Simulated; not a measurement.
# Where Te sits on Sr(100)

Te atoms on one face of a Sr(100) slab of four planes, one for every nine atoms of the outermost plane. The atoms were relaxed with PBE. Deeper planes are drawn paler.

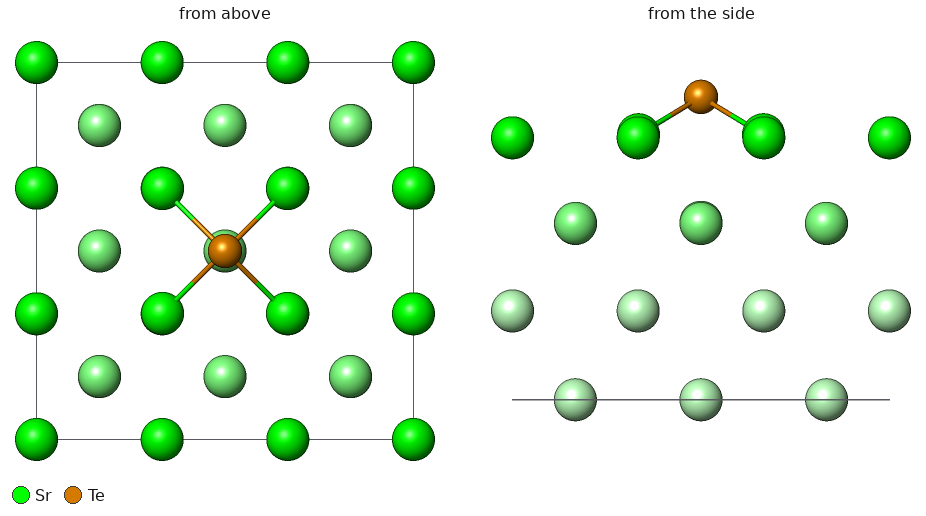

Each Te sits in a hollow between four atoms, 1.35 Å above the outermost plane of Sr, with Te–Sr distances of 3.29 Å. Whether another site would be lower in energy isn't told by this run.

Run time: 12 min on 4 threads of Arm Neoverse V2, shared host (relaxation of atoms, PBE, Sr36Te, 37 atoms, k-mesh 3×3×1, cutoff 420 eV).
